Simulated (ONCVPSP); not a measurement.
# Pseudopotential generation for cobalt: ONCV, PBEsol

Aim: build the potential from the settings below, then test how well it stands in for the atom: other configurations, scattering, ghost states and the plane-wave cutoff that it needs.

The numbers are computed with ONCVPSP 4.0.1.1 (patched build) (PBEsol, scalar-relativistic, spin-unpolarised reference atom).

## 1. The atom and the settings

Typed settings, in words:

- element: cobalt (Co, Z = 27)
- type: optimised norm-conserving Vanderbilt (ONCV)
- frozen core: [Ne]
- valence charge: 17
- reference configuration: 3s2 3p6 3d7 4s1 (charge +1)
- partial waves: 3s+4s: rc 1.25 bohr, ncon 3, nbas 8, qcut 7.9 1/bohr, 3 projectors, debl 3 Ha; 3p: rc 1.20 bohr, ncon 3, nbas 6, qcut 14.3 1/bohr, 3 projectors, debl 1.1 Ha; 3d: rc 1.15 bohr, ncon 4, nbas 8, qcut 10.7 1/bohr, 2 projectors, debl 2.8 Ha; f scattering state at 0.31 Ha: rc 1.15 bohr, ncon 5, nbas 8, qcut 11.1 1/bohr, 1 projector
- local potential: polynomial inside 1.15 bohr (lpopt 5, dvloc0 0 Ha)
- core correction: not asked for

## 2. The generation run

Co.dat reads:

```
# ATOM AND REFERENCE CONFIGURATION
# atsym  z   nc   nv     iexc    psfile
  Co 27.00    3    4  -116133      upf
#
#   n    l    f
    1    0    2.00
    2    0    2.00
    2    1    6.00
    3    0    2.00
    3    1    6.00
    3    2    7.00
    4    0    1.00
#
# PSEUDOPOTENTIAL AND OPTIMIZATION
# lmax
    3
#
#   l,   rc,      ep,       ncon, nbas, qcut
    0    1.25    0.00    3    8    7.90
    1    1.20    0.00    3    6   14.30
    2    1.15    0.00    4    8   10.70
    3    1.15    0.31    5    8   11.10
#
# LOCAL POTENTIAL
# lloc, lpopt,  rc(5),   dvloc0
    4    5    1.15    0.00
#
# VANDERBILT-KLEINMAN-BYLANDER PROJECTORs
# l, nproj, debl
    0    3    3.00
    1    3    1.10
    2    2    2.80
    3    1    2.80
#
# MODEL CORE CHARGE
# icmod, fcfact, rcfact
    0    0.00    0.00
#
# LOG DERIVATIVE ANALYSIS
# epsh1, epsh2, depsh
   -6.00    5.00    0.04
#
# OUTPUT GRID
# rlmax, drl
    6.00    0.01
#
# TEST CONFIGURATIONS
# ncnf
    4
# nvcnf
#   n    l    f
    4
    3    0    2.00
    3    1    6.00
    3    2    7.00
    4    0    2.00
#
    4
    3    0    2.00
    3    1    6.00
    3    2    7.00
    4    0    0.00
#
    4
    3    0    2.00
    3    1    6.00
    3    2    6.00
    4    0    0.00
#
    5
    3    0    2.00
    3    1    6.00
    3    2    6.00
    4    0    2.00
    4    1    1.00
#
```

Run with:

```bash
$ oncvpsp.x < Co.dat > Co.out
```

The output, Co.out (without the consistency checks and plot data):

```text
ONCVPSP  (Optimized Norm-Conservinng Vanderbilt PSeudopotential)
scalar-relativistic version 4.0.1.1, modified

#   n    l    f        energy (Ha)
    1    0    2.00    -2.7909027E+02
    2    0    2.00    -3.3322725E+01
    2    1    6.00    -2.8596605E+01
    3    0    2.00    -4.0778358E+00
    3    1    6.00    -2.7323239E+00
    3    2    7.00    -6.2431928E-01
    4    0    1.00    -4.6887389E-01

Reference configufation results
  iterations    31
  all-electron total energy (Ha)   -1.39156955D+03

Begin loop to  construct optimized pseudo wave functions
and semi-local pseudopoentials for all angular momenta

   Wellstate for l =  0  n =  6
     eigenvalue =   2.5311
     asymptotic potential =   3.0311
     half-point radius =  3.3000

Calculating optimized projector #   1

 for l=   0

    Fraction of norm inside rc  0.933077
    Optimizing pswf for qcut=   7.90 a_B^-1,  ecut=  31.22 Ha
    Residual kinetic energy error=  3.47D-05 Ha

    Energy error per electron        Cutoff
         Ha          eV             Ha
         0.01000     0.27211        9.94
         0.00100     0.02721       20.98
         0.00010     0.00272       27.85
         0.00001     0.00027      115.66

Calculating optimized projector #   2

 for l=   0

    Fraction of norm inside rc  0.045617
    Optimizing pswf for qcut=   7.90 a_B^-1,  ecut=  31.22 Ha
    Residual kinetic energy error=  3.19D-05 Ha

    Energy error per electron        Cutoff
         Ha          eV             Ha
         0.01000     0.27211        7.96
         0.00100     0.02721       18.49
         0.00010     0.00272       27.71
         0.00001     0.00027       49.57

Calculating optimized projector #   3

 for l=   0

    Fraction of norm inside rc  0.045092
    Optimizing pswf for qcut=   7.90 a_B^-1,  ecut=  31.22 Ha
    Residual kinetic energy error=  1.15D-04 Ha

    Energy error per electron        Cutoff
         Ha          eV             Ha
         0.01000     0.27211        9.30
         0.00100     0.02721       23.75
         0.00010     0.00272       31.67
         0.00001     0.00027       60.42

WARNING wellstate: negative energy specified for n= 4 l=  1
WARNING scattering state with energy  0.25000000
WARNING will be used for the first projector

   Wellstate for l =  1  n =  5
     eigenvalue =   0.2500
     asymptotic potential =   0.7500
     half-point radius =  6.1504

   Wellstate for l =  1  n =  5
     eigenvalue =   1.3500
     asymptotic potential =   1.8500
     half-point radius =  3.0806

Calculating optimized projector #   1

 for l=   1

    Fraction of norm inside rc  0.877578
    Optimizing pswf for qcut=  14.30 a_B^-1,  ecut= 102.24 Ha
    Residual kinetic energy error=  7.79D-09 Ha

    Energy error per electron        Cutoff
         Ha          eV             Ha
         0.01000     0.27211       29.38
         0.00100     0.02721       37.50
         0.00010     0.00272       44.42
         0.00001     0.00027       49.93

Calculating optimized projector #   2

 for l=   1

    Fraction of norm inside rc  0.021693
    Optimizing pswf for qcut=  14.30 a_B^-1,  ecut= 102.24 Ha
    Residual kinetic energy error=  3.41D-10 Ha

    Energy error per electron        Cutoff
         Ha          eV             Ha
         0.01000     0.27211       19.11
         0.00100     0.02721       28.41
         0.00010     0.00272       36.37
         0.00001     0.00027       43.13

Calculating optimized projector #   3

 for l=   1

    Fraction of norm inside rc  0.043249
    Optimizing pswf for qcut=  14.30 a_B^-1,  ecut= 102.24 Ha
    Residual kinetic energy error=  7.03D-10 Ha

    Energy error per electron        Cutoff
         Ha          eV             Ha
         0.01000     0.27211       22.99
         0.00100     0.02721       31.77
         0.00010     0.00272       39.01
         0.00001     0.00027       46.20

   Wellstate for l =  2  n =  5
     eigenvalue =   2.1757
     asymptotic potential =   2.6757
     half-point radius =  2.9927

Calculating optimized projector #   1

 for l=   2

    Fraction of norm inside rc  0.664609
    Optimizing pswf for qcut=  10.70 a_B^-1,  ecut=  57.29 Ha
    Residual kinetic energy error=  1.16D-03 Ha

    Energy error per electron        Cutoff
         Ha          eV             Ha
         0.01000     0.27211       48.41
         0.00100     0.02721       59.14
         0.00010     0.00272      169.39
         0.00001     0.00027      224.04

Calculating optimized projector #   2

 for l=   2

    Fraction of norm inside rc  0.058808
    Optimizing pswf for qcut=  10.70 a_B^-1,  ecut=  57.29 Ha
    Residual kinetic energy error=  1.23D-03 Ha

    Energy error per electron        Cutoff
         Ha          eV             Ha
         0.01000     0.27211       47.30
         0.00100     0.02721       58.53
         0.00010     0.00272      130.69
         0.00001     0.00027      216.52

   Wellstate for l =  3  n =  4
     eigenvalue =   0.3100
     asymptotic potential =   0.8100
     half-point radius =  6.2021

Calculating optimized projector #   1

 for l=   3

    Fraction of norm inside rc  0.000612
    Optimizing pswf for qcut=  11.10 a_B^-1,  ecut=  61.66 Ha
    Residual kinetic energy error=  1.60D-07 Ha

    Energy error per electron        Cutoff
         Ha          eV             Ha
         0.01000     0.27211        2.11
         0.00100     0.02721        6.33
         0.00010     0.00272       18.34
         0.00001     0.00027       35.62

Construct Vanderbilt / Kleinmman-Bylander projectors

B matrix Hermiticity error, ll=   0
   1   2    4.0907E-04
   1   3    6.6156E-04
   2   3   -1.0188E-04

  Orthonormal projector coefficients  7.9101E+00 -6.6685E+00  1.3793E+00

B matrix Hermiticity error, ll=   1
   1   2   -2.2898E-04
   1   3   -4.3664E-04
   2   3   -2.7720E-05

  Orthonormal projector coefficients  2.2962E+00 -1.5657E+00  5.4353E-01

B matrix Hermiticity error, ll=   2
   1   2   -2.6969E-04

  Orthonormal projector coefficients -1.2530E+01 -4.3113E+00

Pseudoatom total energy -144.206539

Diagnostic tests using Vanderbilt-Kleinman-Bylander pseudopotentials
  1 or more projectors used as specified by nproj input data

   l    rcore       rmatch      e in        delta e   norm test  slope test

   0   1.2509859   1.2889685  -4.0778358   0.0000425   1.0002618   1.0002600
   0   1.2509859   1.2889685  -0.4688739   0.0000114   1.0000714   1.0000404
   0   1.2509859   1.2889685   2.5311261   0.0002653   1.0003414   1.0003414

   1   1.2068812   1.2435247  -2.7323239   0.0005685   1.0001326   1.0003314
   1   1.2068812   1.2435247   0.2500000   0.0001623   1.0004405   1.0004405
   1   1.2068812   1.2435247   1.3500000   0.0001676   1.0003443   1.0003443

   2   1.1504842   1.1854154  -0.6243193  -0.0000050   1.0001161   1.0001219
   2   1.1504842   1.1854154   2.1756807   0.0000320   1.0003115   1.0003115

   3   1.1504842   1.1854154   0.3100000   0.0001017   1.0000046   1.0000046

 Testing for bound ghosts
   n   l    E NL Schr. Eq   E Basis Diag.   E Cutoff

   1   0       -4.077793       -4.077835    223.82
   2   0       -0.468862       -0.326784    223.82

   2   1       -2.731755       -2.731703    153.31

   3   2       -0.624324       -0.615010    260.12

   4   3       -0.033305        1.135683    220.25

 Testing for highly-localized positive-energy ghosts
       l    <radius>/rc     E Basis Diag.   E Cutoff

Test configuration 0

   n   l     f        eae           eps        diff
   1   0  2.0000 -279.09026526
   2   0  2.0000  -33.32272460
   2   1  6.0000  -28.59660549
   3   0  2.0000   -4.07783580   -4.07779333    4.25D-05
   3   1  6.0000   -2.73232393   -2.73175542    5.69D-04
   3   2  7.0000   -0.62431928   -0.62432429   -5.01D-06
   4   0  1.0000   -0.46887389   -0.46886249    1.14D-05

    Total energies and differences
      AE_ref= -1.39156955D+03  AE_tst= -1.39156955D+03  dif=  0.00D+00
      PS_ref= -1.44206539D+02  PS_tst= -1.44206539D+02  dif= -2.84D-14
      PSP excitation error=  2.84D-14

Test configuration 1

   n   l     f        eae           eps        diff
   1   0  2.0000 -278.76397181
   2   0  2.0000  -33.00363803
   2   1  6.0000  -28.27691133
   3   0  2.0000   -3.75348965   -3.75352056   -3.09D-05
   3   1  6.0000   -2.40746673   -2.40693409    5.33D-04
   3   2  7.0000   -0.30244096   -0.30225999    1.81D-04
   4   0  2.0000   -0.20173199   -0.20176917   -3.72D-05

    Total energies and differences
      AE_ref= -1.39156955D+03  AE_tst= -1.39190198D+03  dif= -3.32D-01
      PS_ref= -1.44206539D+02  PS_tst= -1.44539022D+02  dif= -3.32D-01
      PSP excitation error=  5.20D-05

Test configuration 2

   n   l     f        eae           eps        diff
   1   0  2.0000 -279.46978424
   2   0  2.0000  -33.69111342
   2   1  6.0000  -28.96592460
   3   0  2.0000   -4.45274465   -4.45273671    7.94D-06
   3   1  6.0000   -3.10755214   -3.10702155    5.31D-04
   3   2  7.0000   -0.99352301   -0.99384409   -3.21D-04

    Total energies and differences
      AE_ref= -1.39156955D+03  AE_tst= -1.39095592D+03  dif=  6.14D-01
      PS_ref= -1.44206539D+02  PS_tst= -1.43592905D+02  dif=  6.14D-01
      PSP excitation error= -5.84D-06

Test configuration 3

   n   l     f        eae           eps        diff
   1   0  2.0000 -280.20169538
   2   0  2.0000  -34.44499710
   2   1  6.0000  -29.71778738
   3   0  2.0000   -5.16071009   -5.16273448   -2.02D-03
   3   1  6.0000   -3.80682645   -3.80672206    1.04D-04
   3   2  6.0000   -1.65852407   -1.65704426    1.48D-03

    Total energies and differences
      AE_ref= -1.39156955D+03  AE_tst= -1.38963893D+03  dif=  1.93D+00
      PS_ref= -1.44206539D+02  PS_tst= -1.42276177D+02  dif=  1.93D+00
      PSP excitation error=  2.63D-04

Test configuration 4

   n   l     f        eae           eps        diff
   1   0  2.0000 -279.06374479
   2   0  2.0000  -33.33132508
   2   1  6.0000  -28.60191768
   3   0  2.0000   -4.04516874   -4.04592617   -7.57D-04
   3   1  6.0000   -2.69214257   -2.69140938    7.33D-04
   3   2  6.0000   -0.55795656   -0.55573563    2.22D-03
   4   0  2.0000   -0.28646570   -0.28663270   -1.67D-04
   4   1  1.0000   -0.09625352   -0.09626830   -1.48D-05

    Total energies and differences
      AE_ref= -1.39156955D+03  AE_tst= -1.39154583D+03  dif=  2.37D-02
      PS_ref= -1.44206539D+02  PS_tst= -1.44183860D+02  dif=  2.27D-02
      PSP excitation error=  1.04D-03
```

Run time: 5.3 s. Hardware: 1 thread of Intel Xeon Platinum 8488C, shared host.

The projector energies used in the p channel were -2.732, 0.250, 1.350 Ha; the program set a typed value aside.

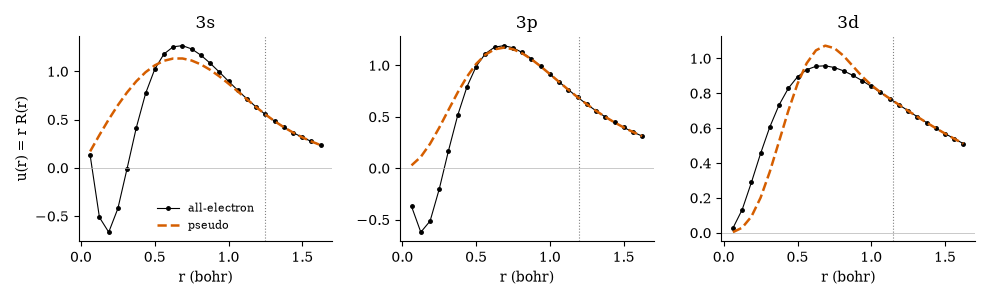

Bound waves of the atom and their pseudo partners (3s, 3p, 3d), with the matching radii dotted. The curves join 26 sampled radii, too few to resolve the innermost nodes.

## 3. The configuration tests of the same run

Excitation and ionisation energies from 3s2 3p6 3d7 4s1, with the error of the potential.

| valence configuration | charge | ΔE all-electron (eV) | error AE − PS (meV) |
| --- | --- | --- | --- |
| 3s2 3p6 3d7 4s2 | 0 | -9.046 | +1.4 |
| 3s2 3p6 3d7 4s0 | +2 | 16.698 | -0.2 |
| 3s2 3p6 3d6 4s0 | +3 | 52.535 | +7.2 |
| 3s2 3p6 3d6 4s2 4p1 | 0 | 0.645 | +28 |

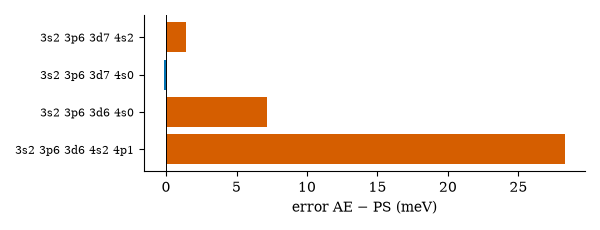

Error of the potential in each test configuration.

## 4. Does it scatter like the atom?

Taken from the files of the generation run. The phase is arctan(r·R′/R) of the radial function R, unwrapped, with energies in Ha. A pole is an energy at which the radial function vanishes at the test radius. The pseudo phase is shifted by a multiple of π to meet the all-electron one at the reference energy. Levels narrower than the energy grid can be missing from the poles. The last column is the largest difference on the grid between −0.5 and +0.5 Ha.

| channel | radius (bohr) | reference (Ha) | poles AE | poles PS | window around the reference with phases within 0.05 rad (Ha) | largest difference near zero (rad) |
| --- | --- | --- | --- | --- | --- | --- |
| s | 1.27 | -0.47 | -3.30 | -3.30 | the whole range | 0.000 |
| p | 1.22 | -2.73 | -1.62 | -1.62 | the whole range | 0.000 |
| d | 1.16 | -0.62 | 0.89 | 0.89 | the whole range | 0.000 |
| f | 1.16 | 0.31 | none | none | the whole range | 0.000 |

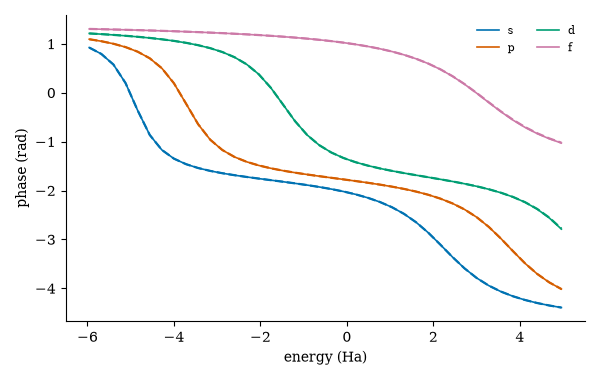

Phases by channel: all-electron solid, pseudo dashed.

## 5. Plane-wave cutoff and ghosts

From the same output: the cutoffs (Ha) at which the residual kinetic energy of the hardest occupied pseudo-wave falls to 1 and 0.1 mHa per electron are 59 Ha and 169 Ha.

The program's own ghost test: no bound ghost flagged; no localised positive-energy state flagged.

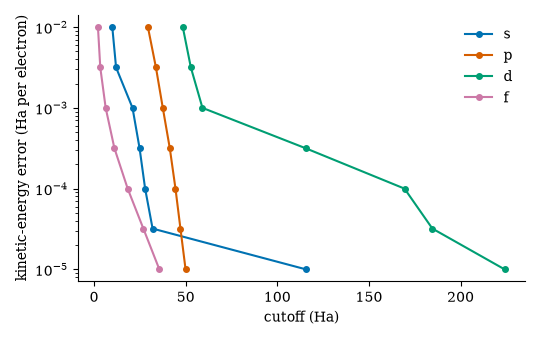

Convergence profile of the first projector's wave in each channel.

## 6. Results

| quantity | value |
| --- | --- |
| cutoffs for 1 and 0.1 mHa per electron, occupied waves | 59 Ha and 169 Ha |
| bound ghosts | none found |
| GHOST(+) flags | none at low energy |
| largest miss of a reference level | 15 meV (3p) |
| largest test error (AE − PS) | +28 meV, for 3s2 3p6 3d6 4s2 4p1 |
| largest phase difference near zero energy, channels read | 0.000 rad |
| projector energies reset by the program | p: -2.732, 0.250, 1.350 Ha |

In words: The worst unpolarised test, 3s2 3p6 3d6 4s2 4p1, is off by 28 meV on 0.6 eV; by total energies transferability rates as fair. It counts as hard, with 59 Ha needed at the looser tolerance. The tighter tolerance needs 169 Ha, and converged work needs a cutoff nearer that. At the looser tolerance the 3d wave is the slowest; 3p needs 38 Ha. No bound ghost shows below the valence levels. Near zero energy the phases of the channels with partial waves agree within 0.001 rad. All of this concerns the isolated atom, not yet a solid.
